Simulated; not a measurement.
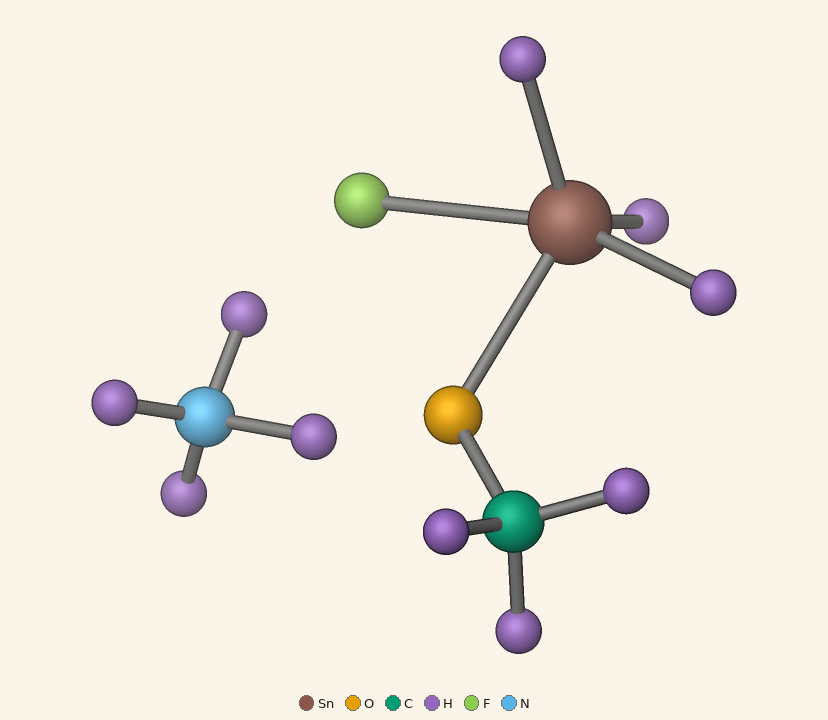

Computed geometry: PBE0-D4/def2-TZVP saddle-point search. Level of theory: CCSD(T)/CBS estimate, frozen core: MP2 correlation extrapolated from def2-TZVPP and def2-QZVPP, CCSD(T) minus MP2 from the smaller set, core potentials on Sn.

What does the calculation give?

The species is CH₁₀FNOSn.
- T1 diagnostic: 0.013
